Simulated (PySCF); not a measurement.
## Run report: TiBrClF$_{2}$, property calculation

- system: TiBrClF$_{2}$, SMILES [F][Ti]([F])([Cl])[Br]
- method: HF/def2-TZVP, RHF (PySCF 2.14.0)

The geometry comes from this level: PBE0-D4/def2-TZVP.

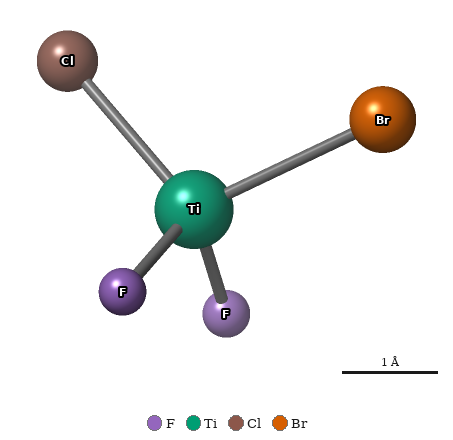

Fig. 1: The structure (ball-and-stick view, seen at a tilt). Sticks mark near contacts.

Input file (calc.py)
```python
import numpy
from pyscf import gto, scf, lo

mol = gto.M(
    atom='start.xyz',
    max_memory=1860,
    spin=0,
    verbose=4,
    basis='def2-tzvp',
)

myscf = scf.RHF(mol)
myscf.conv_tol = 1e-10
myscf.kernel()
if not myscf.converged:
    myscf = myscf.newton().run(myscf.mo_coeff, myscf.mo_occ)

e_final = myscf.e_tot
print('E(%s) = %.9f' % ('HF', e_final))
dip = myscf.dip_moment()
pop, q = myscf.mulliken_pop()
quad = myscf.quad_moment()
occ = myscf.mo_coeff[:, myscf.mo_occ > 0]
iaos = lo.vec_lowdin(lo.iao.iao(mol, occ), myscf.get_ovlp())
c = iaos.T @ myscf.get_ovlp() @ occ
pop_iao, q_iao = scf.hf.mulliken_pop(lo.iao.reference_mol(mol), (c * myscf.mo_occ[myscf.mo_occ > 0]) @ c.T, numpy.eye(c.shape[0]), verbose=0)
print('IAO charges', numpy.round(q_iao, 4))
```

File start.xyz
```
5
BrClF2Ti
F     -0.057300    -0.294300     1.771900
Ti     0.065800    -0.100000     0.054100
F      1.426000    -1.003300    -0.527100
Cl    -1.746200    -0.827100    -0.890900
Br     0.361500     2.151000    -0.449400
```

Hardware: 1 thread of AMD EPYC (Zen 3), 16 GiB of memory available, shared host.

Run as:
```bash
OMP_NUM_THREADS=1 python calc.py
```

Log
```
PySCF version 2.14.0

[INPUT] num. atoms = 5
[INPUT] num. electrons = 92
[INPUT] charge = 0
[INPUT] spin (= nelec alpha-beta = 2S) = 0
[INPUT] symmetry False subgroup None
[INPUT] Mole.unit = angstrom
[INPUT] Symbol           X                Y                Z      unit          X                Y                Z       unit  Magmom
[INPUT]  1 F     -0.057300000000  -0.294300000000   1.771900000000 AA   -0.108281306938  -0.556146398459   3.348405720117 Bohr   0.0
[INPUT]  2 Ti     0.065800000000  -0.100000000000   0.054100000000 AA    0.124343978996  -0.188972612457   0.102234183339 Bohr   0.0
[INPUT]  3 F      1.426000000000  -1.003300000000  -0.527100000000 AA    2.694749453630  -1.895962220776  -0.996074640258 Bohr   0.0
[INPUT]  4 Cl    -1.746200000000  -0.827100000000  -0.890900000000 AA   -3.299839758716  -1.562992477628  -1.683557004375 Bohr   0.0
[INPUT]  5 Br     0.361500000000   2.151000000000  -0.449400000000 AA    0.683135994030   4.064800893939  -0.849242920380 Bohr   0.0

nuclear repulsion = 638.95702927099
number of shells = 66
number of NR pGTOs = 350
number of NR cGTOs = 192
basis = def2-tzvp
ecp = {}

******** <class 'pyscf.scf.hf.RHF'> ********
method = RHF
initial guess = minao
damping factor = 0
level_shift factor = 0
DIIS = <class 'pyscf.scf.diis.CDIIS'>
diis_start_cycle = 1
diis_space = 8
diis_damp = 0
SCF conv_tol = 1e-10
SCF conv_tol_grad = None
SCF max_cycles = 50
direct_scf = True
direct_scf_tol = 1e-13
Set gradient conv threshold to 1e-05
Initial guess from minao.
init E= -4078.16873546377
  HOMO = -0.420076278352806  LUMO = -0.00153704724877184  gap/eV = 11.38903
cycle= 1 E= -4079.22655858338  delta_E= -1.06  |g|= 1.26  |ddm|= 2.23
  HOMO = -0.471856746413718  LUMO = -0.284060117785187  gap/eV = 5.11021
cycle= 2 E= -4078.71160399794  delta_E= 0.515  |g|=  2.3  |ddm|= 1.68
  HOMO = -0.457999595910659  LUMO = -0.00803260811488294  gap/eV = 12.24423
cycle= 3 E= -4079.56067399122  delta_E= -0.849  |g|= 0.133  |ddm|= 0.98
  HOMO = -0.448441259487292  LUMO = -0.00511361123234062  gap/eV = 12.06356
cycle= 4 E= -4079.56349409166  delta_E= -0.00282  |g|= 0.0611  |ddm|= 0.112
  HOMO = -0.451739991249545  LUMO = 0.0106672107579188  gap/eV = 12.58274
cycle= 5 E= -4079.56428039284  delta_E= -0.000786  |g|= 0.0136  |ddm|= 0.0401
  HOMO = -0.451494800904623  LUMO = 0.00989728530910102  gap/eV = 12.55512
cycle= 6 E= -4079.56440424876  delta_E= -0.000124  |g|= 0.00553  |ddm|= 0.0173
  HOMO = -0.451615109153894  LUMO = 0.0105359756568087  gap/eV = 12.57577
cycle= 7 E= -4079.56443841085  delta_E= -3.42e-05  |g|= 0.00193  |ddm|= 0.0109
  HOMO = -0.451819868438477  LUMO = 0.0110391845202073  gap/eV = 12.59504
cycle= 8 E= -4079.56444259943  delta_E= -4.19e-06  |g|= 0.000599  |ddm|= 0.00446
  HOMO = -0.451822825335537  LUMO = 0.011241079763238  gap/eV = 12.60061
cycle= 9 E= -4079.56444293476  delta_E= -3.35e-07  |g|= 0.000159  |ddm|= 0.00136
  HOMO = -0.451841236438202  LUMO = 0.0112596444654444  gap/eV = 12.60162
cycle= 10 E= -4079.56444295834  delta_E= -2.36e-08  |g|= 6.77e-05  |ddm|= 0.000285
  HOMO = -0.451844053043709  LUMO = 0.0112701848168767  gap/eV = 12.60198
cycle= 11 E= -4079.56444296415  delta_E= -5.81e-09  |g|= 2.86e-05  |ddm|= 0.000148
  HOMO = -0.451846798804144  LUMO = 0.011275924946407  gap/eV = 12.60221
cycle= 12 E= -4079.56444296492  delta_E= -7.69e-10  |g|= 1.07e-05  |ddm|= 5.77e-05
  HOMO = -0.451847038654364  LUMO = 0.0112761656603121  gap/eV = 12.60222
cycle= 13 E= -4079.56444296501  delta_E= -9.09e-11  |g|= 1.95e-06  |ddm|= 2.12e-05
  HOMO = -0.451847166342794  LUMO = 0.0112764586013293  gap/eV = 12.60224
```

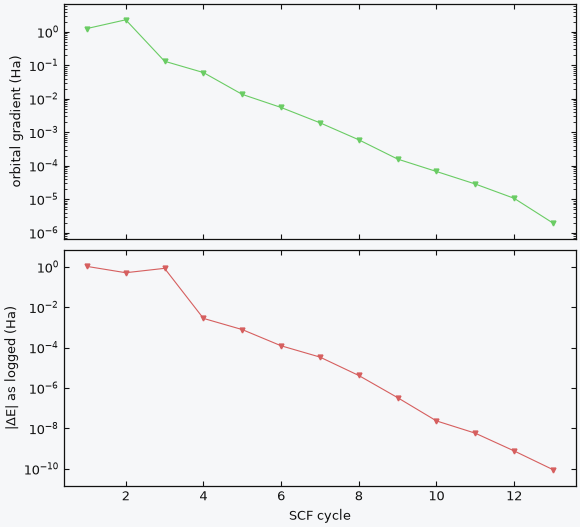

Fig. 2: Convergence of the self-consistent field: orbital gradient and size of the energy change against the SCF cycle. The residual falls almost steadily, with no more than small rises.

```
Extra cycle  E= -4079.56444296501  delta_E=    0  |g|= 1.1e-06  |ddm|= 2.36e-06
converged SCF energy = -4079.56444296501
E(HF) = -4079.564442965
Dipole moment(X, Y, Z, Debye): -0.22201,  0.28559, -0.23074
 ** Mulliken pop  **
pop of  0 F 1s            0.77361
pop of  0 F 2s            1.20001
pop of  0 F 3s            0.59519
pop of  0 F 4s            1.01079
pop of  0 F 5s            0.39480
pop of  0 F 2px           0.75134
pop of  0 F 2py           0.74943
pop of  0 F 2pz           0.72731
pop of  0 F 3px           0.77655
pop of  0 F 3py           0.77541
pop of  0 F 3pz           0.76032
pop of  0 F 4px           0.35815
pop of  0 F 4py           0.35610
pop of  0 F 4pz           0.29223
pop of  0 F 3dxy          0.00000
pop of  0 F 3dyz          0.00006
pop of  0 F 3dz^2         0.00017
pop of  0 F 3dxz          0.00006
pop of  0 F 3dx2-y2       0.00000
pop of  0 F 4dxy          0.00007
pop of  0 F 4dyz          0.00277
pop of  0 F 4dz^2         0.00361
pop of  0 F 4dxz          0.00269
pop of  0 F 4dx2-y2       0.00007
pop of  0 F 4f-3          0.00000
pop of  0 F 4f-2          0.00000
pop of  0 F 4f-1          0.00007
pop of  0 F 4f+0          0.00013
pop of  0 F 4f+1          0.00006
pop of  0 F 4f+2          0.00000
pop of  0 F 4f+3          0.00000
pop of  1 Ti 1s           1.99975
pop of  1 Ti 2s           2.00177
pop of  1 Ti 3s           1.27496
pop of  1 Ti 4s           0.73883
pop of  1 Ti 5s           0.17699
pop of  1 Ti 6s          -0.01563
pop of  1 Ti 2px          1.99663
pop of  1 Ti 2py          1.99663
pop of  1 Ti 2pz          1.99664
pop of  1 Ti 3px          1.68314
pop of  1 Ti 3py          1.67897
pop of  1 Ti 3pz          1.68597
pop of  1 Ti 4px          0.35734
pop of  1 Ti 4py          0.36049
pop of  1 Ti 4pz          0.35425
pop of  1 Ti 5px          0.06649
pop of  1 Ti 5py          0.08526
pop of  1 Ti 5pz          0.06359
pop of  1 Ti 3dxy         0.08247
pop of  1 Ti 3dyz         0.05892
pop of  1 Ti 3dz^2        0.10164
pop of  1 Ti 3dxz         0.07172
pop of  1 Ti 3dx2-y2      0.09930
pop of  1 Ti 4dxy         0.13391
pop of  1 Ti 4dyz         0.09994
pop of  1 Ti 4dz^2        0.17174
pop of  1 Ti 4dxz         0.12365
pop of  1 Ti 4dx2-y2      0.15334
pop of  1 Ti 5dxy         0.09470
pop of  1 Ti 5dyz         0.10434
pop of  1 Ti 5dz^2        0.06286
pop of  1 Ti 5dxz         0.09081
pop of  1 Ti 5dx2-y2      0.09536
pop of  1 Ti 6dxy         0.00335
pop of  1 Ti 6dyz         0.00338
pop of  1 Ti 6dz^2        0.00308
pop of  1 Ti 6dxz         0.00384
pop of  1 Ti 6dx2-y2      0.00127
pop of  1 Ti 4f-3         0.00924
pop of  1 Ti 4f-2         0.00768
pop of  1 Ti 4f-1         0.01148
pop of  1 Ti 4f+0         0.01415
pop of  1 Ti 4f+1         0.01414
pop of  1 Ti 4f+2         0.00650
pop of  1 Ti 4f+3         0.01002
pop of  2 F 1s            0.77361
pop of  2 F 2s            1.20001
pop of  2 F 3s            0.59519
pop of  2 F 4s            1.01079
pop of  2 F 5s            0.39480
pop of  2 F 2px           0.73551
pop of  2 F 2py           0.74304
pop of  2 F 2pz           0.74954
pop of  2 F 3px           0.76591
pop of  2 F 3py           0.77111
pop of  2 F 3pz           0.77526
pop of  2 F 4px           0.31636
pop of  2 F 4py           0.33857
pop of  2 F 4pz           0.35158
pop of  2 F 3dxy          0.00010
pop of  2 F 3dyz          0.00003
pop of  2 F 3dz^2         0.00004
pop of  2 F 3dxz          0.00006
pop of  2 F 3dx2-y2       0.00006
pop of  2 F 4dxy          0.00247
pop of  2 F 4dyz          0.00109
pop of  2 F 4dz^2         0.00120
pop of  2 F 4dxz          0.00200
pop of  2 F 4dx2-y2       0.00246
pop of  2 F 4f-3          0.00006
pop of  2 F 4f-2          0.00005
pop of  2 F 4f-1          0.00001
pop of  2 F 4f+0          0.00003
pop of  2 F 4f+1          0.00003
pop of  2 F 4f+2          0.00002
pop of  2 F 4f+3          0.00005
pop of  3 Cl 1s           2.01180
pop of  3 Cl 2s           0.44603
pop of  3 Cl 3s           1.51621
pop of  3 Cl 4s           1.07667
pop of  3 Cl 5s           0.91395
pop of  3 Cl 2px          1.39337
pop of  3 Cl 2py          1.39563
pop of  3 Cl 2pz          1.39561
pop of  3 Cl 3px          0.56500
pop of  3 Cl 3py          0.56348
pop of  3 Cl 3pz          0.56350
pop of  3 Cl 4px          0.34043
pop of  3 Cl 4py          0.35646
pop of  3 Cl 4pz          0.35595
pop of  3 Cl 5px          0.97503
pop of  3 Cl 5py          0.99164
pop of  3 Cl 5pz          0.99288
pop of  3 Cl 6px          0.46830
pop of  3 Cl 6py          0.52800
pop of  3 Cl 6pz          0.52904
pop of  3 Cl 3dxy         0.00130
pop of  3 Cl 3dyz         0.00044
pop of  3 Cl 3dz^2        0.00062
pop of  3 Cl 3dxz         0.00163
pop of  3 Cl 3dx2-y2      0.00133
pop of  3 Cl 4dxy         0.00632
pop of  3 Cl 4dyz         0.00249
pop of  3 Cl 4dz^2        0.00336
pop of  3 Cl 4dxz         0.00747
pop of  3 Cl 4dx2-y2      0.00640
pop of  3 Cl 4f-3         0.00041
pop of  3 Cl 4f-2         0.00037
pop of  3 Cl 4f-1         0.00006
pop of  3 Cl 4f+0         0.00021
pop of  3 Cl 4f+1         0.00035
pop of  3 Cl 4f+2         0.00037
pop of  3 Cl 4f+3         0.00034
pop of  4 Br 1s           1.99959
pop of  4 Br 2s           2.00400
pop of  4 Br 3s           1.15941
pop of  4 Br 4s           0.77693
pop of  4 Br 5s           0.97454
pop of  4 Br 6s           1.04511
pop of  4 Br 2px          1.99894
pop of  4 Br 2py          1.99887
pop of  4 Br 2pz          1.99894
pop of  4 Br 3px          1.98080
pop of  4 Br 3py          1.97949
pop of  4 Br 3pz          1.98080
pop of  4 Br 4px          0.42524
pop of  4 Br 4py          0.38313
pop of  4 Br 4pz          0.42498
pop of  4 Br 5px          0.99820
pop of  4 Br 5py          0.95575
pop of  4 Br 5pz          0.99898
pop of  4 Br 6px          0.46310
pop of  4 Br 6py          0.34407
pop of  4 Br 6pz          0.46373
pop of  4 Br 3dxy         1.79654
pop of  4 Br 3dyz         1.79655
pop of  4 Br 3dz^2        1.79699
pop of  4 Br 3dxz         1.79720
pop of  4 Br 3dx2-y2      1.79663
pop of  4 Br 4dxy         0.20435
pop of  4 Br 4dyz         0.20428
pop of  4 Br 4dz^2        0.20369
pop of  4 Br 4dxz         0.20339
pop of  4 Br 4dx2-y2      0.20407
pop of  4 Br 5dxy        -0.00218
pop of  4 Br 5dyz        -0.00178
pop of  4 Br 5dz^2       -0.00209
pop of  4 Br 5dxz        -0.00306
pop of  4 Br 5dx2-y2      0.00031
pop of  4 Br 6dxy         0.00854
pop of  4 Br 6dyz         0.00950
pop of  4 Br 6dz^2        0.00540
pop of  4 Br 6dxz         0.00324
pop of  4 Br 6dx2-y2      0.01122
pop of  4 Br 4f-3         0.00091
pop of  4 Br 4f-2         0.00014
pop of  4 Br 4f-1         0.00056
pop of  4 Br 4f+0         0.00032
pop of  4 Br 4f+1         0.00004
pop of  4 Br 4f+2         0.00056
pop of  4 Br 4f+3         0.00068
 ** Mulliken atomic charges  **
charge of    0F =     -0.53101
charge of    1Ti =      1.86509
charge of    2F =     -0.53103
charge of    3Cl =     -0.41247
charge of    4Br =     -0.39059
Traceless quadrupole moment (Debye*A):

IAO charges [-0.5394  1.9451 -0.5394 -0.4419 -0.4244]
```

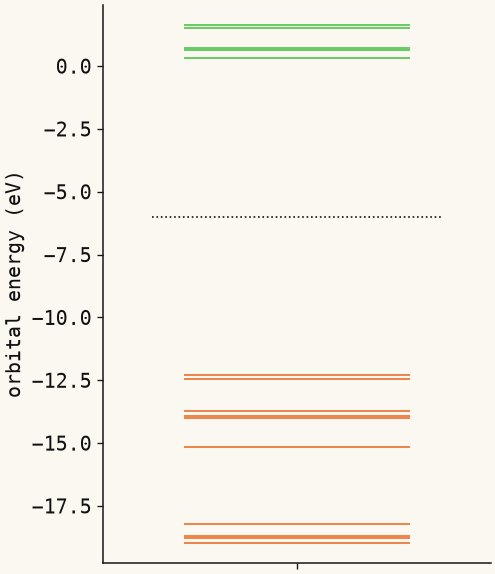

Fig. 3: Orbital energies near the frontier; the dotted line parts filled from empty levels, and levels within 0.02 eV of each other stand side by side. Highest filled −12.30 eV, lowest empty 0.31 eV, 12.61 eV apart.

Summary

- outcome: converged
- total energy: −4079.564443 hartree
- basis functions: 192
- HOMO: −12.30 eV
- LUMO: 0.31 eV
- dipole moment: 0.43 D
- wall time: 23 s
- peak memory: 1.4 GiB
